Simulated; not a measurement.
## Electronic structure of C$_{6}$H$_{10}$GeO$_{6}$ (SMILES CC(=O)[O][GeH]([O]C(C)=O)[O]C(C)=O) in real space

Input file:

```
crystal:
  periodic: [false, false, false]
  atoms:
    - {symbol: C, position_ang: [1.940564, 2.674394, -2.319551]}
    - {symbol: C, position_ang: [1.005472, 2.300736, -1.216283]}
    - {symbol: O, position_ang: [0.802768, 2.955454, -0.220313]}
    - {symbol: O, position_ang: [0.386847, 1.139064, -1.421136]}
    - {symbol: Ge, position_ang: [-0.734331, 0.721531, -0.063868]}
    - {symbol: O, position_ang: [0.232633, 0.400269, 1.404619]}
    - {symbol: C, position_ang: [0.981580, -0.708276, 1.468129]}
    - {symbol: C, position_ang: [1.650615, -0.849449, 2.798286]}
    - {symbol: O, position_ang: [1.082368, -1.480590, 0.551560]}
    - {symbol: O, position_ang: [-1.430086, -0.726667, -0.901642]}
    - {symbol: C, position_ang: [-2.213095, -1.385737, -0.058497]}
    - {symbol: C, position_ang: [-2.790573, -2.640989, -0.618752]}
    - {symbol: O, position_ang: [-2.397728, -0.967270, 1.065063]}
    - {symbol: H, position_ang: [2.698862, 1.896825, -2.429854]}
    - {symbol: H, position_ang: [1.393015, 2.725939, -3.262483]}
    - {symbol: H, position_ang: [2.409382, 3.630540, -2.102258]}
    - {symbol: H, position_ang: [-1.778071, 1.780852, 0.220782]}
    - {symbol: H, position_ang: [2.291469, -1.727365, 2.798874]}
    - {symbol: H, position_ang: [2.231042, 0.048254, 3.017559]}
    - {symbol: H, position_ang: [0.888023, -0.939687, 3.574561]}
    - {symbol: H, position_ang: [-3.267937, -2.438814, -1.578508]}
    - {symbol: H, position_ang: [-3.502014, -3.070400, 0.081712]}
    - {symbol: H, position_ang: [-1.975905, -3.345213, -0.802301]}
basis:
  gaussian: {orbitals: def2-TZVPP}
hamiltonian: {xc: pbe0, dispersion: d4}
output: {orbitals: {seedname: orbitals}}
```

Command:

```sh
dft run in.yaml --threads 11 --pin off --events-out ev --progress --plain --max-ram 174080MiB --backend cuda --devices 0, --max-vram 75GiB
```

Geometry: PBE0-D4/def2-TZVP.

Computed with RKS PBE0-D4/def2-TZVPP.

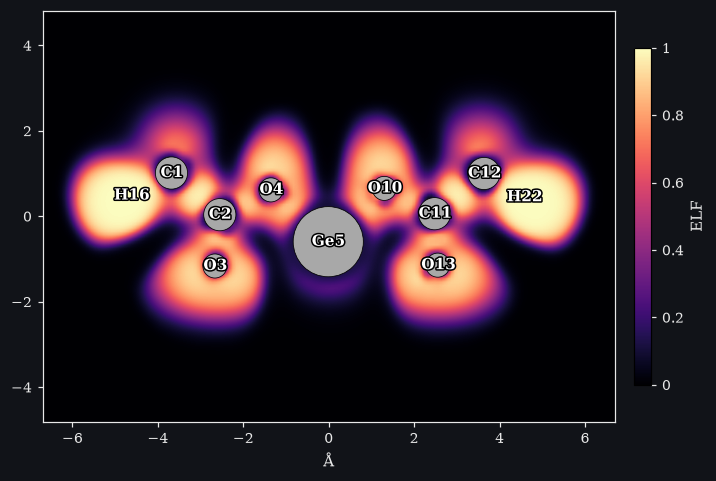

Figure 1. Electron localisation function on the plane of atoms C11, C12 and H22. Grey discs cover the atomic cores.

### What does the map show?

The section cuts through C, O, Ge and H sites.
C–O (1.21 Å): the ELF peaks at about 0.85 between the atoms (a multiple bond).
C–C (1.49 Å): the ELF peaks at about 0.95 between the atoms (a shared electron pair).
Ge–O (1.81 Å): the ELF peaks at about 0.85 in the valence shell of O, 0.6 Å from its nucleus, and is about 0.40 at the midpoint.
C–H (1.09 Å): the ELF climbs to about 1 towards the hydrogen, as it does in any bond to H; a covalent bond by its length.
C–O (1.33 Å): the ELF peaks at about 0.85 between the atoms: a shared but strongly polarised pair.
The ELF also peaks beside O3, O13, O4 and O10, away from the bonds: lone-pair regions.

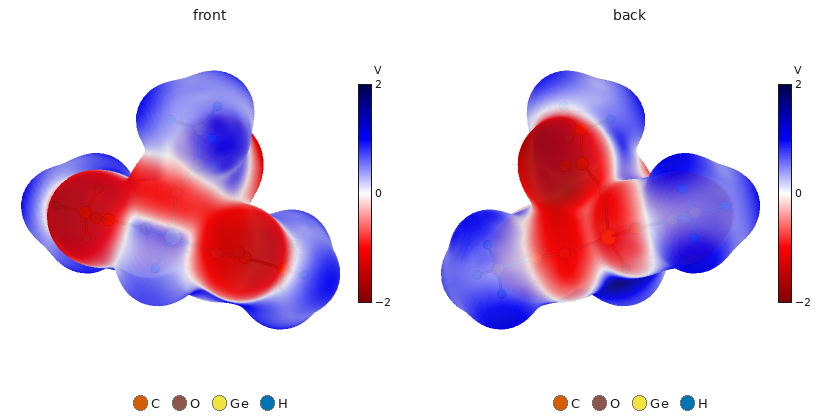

Figure 2. The molecular electrostatic potential painted on the density surface at 0.002 e/bohr³, seen from the front and from behind; the colour scale runs from red (negative) to blue (positive).

### Where is the surface potential most negative and most positive?

The most negative region (about −1.6 V) lies over O9, the most positive (about +1.5 V) over Ge5. O9 is a likely acceptor of a hydrogen bond.

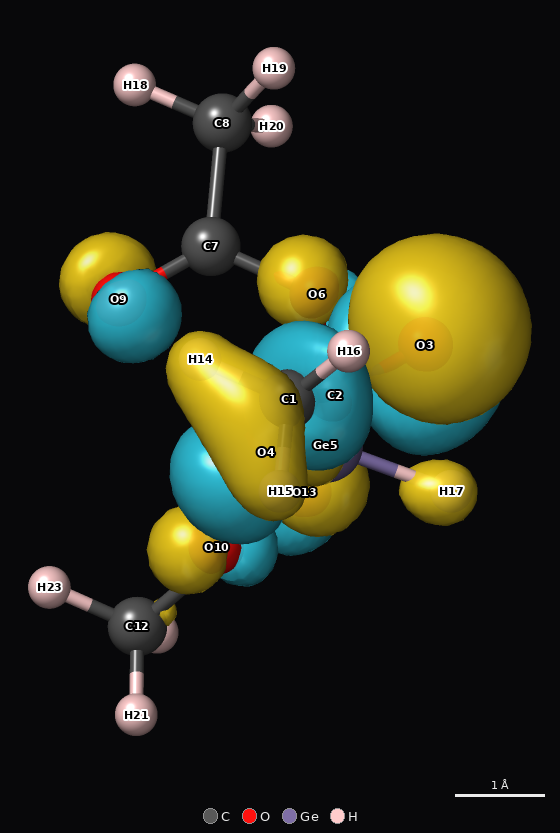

Figure 3. The HOMO−1 at ±0.08 Å⁻³ᐟ² (yellow and cyan are the two phases), seen at an oblique angle.

### Describe this orbital and give its energy.

It lies mainly on O3 (about 55 %), O4 (about 10 %), C2 (about 10 %) and C1 (about 5 %). Its energy is −8.27 eV.

The PBE0-D4/def2-TZVPP single point behind this (23 atoms in its input) took 2.4 s of wall time on one NVIDIA H100 GPU, with 11 threads of AMD EPYC 7R13. The host was shared with other jobs. The program was a development build.
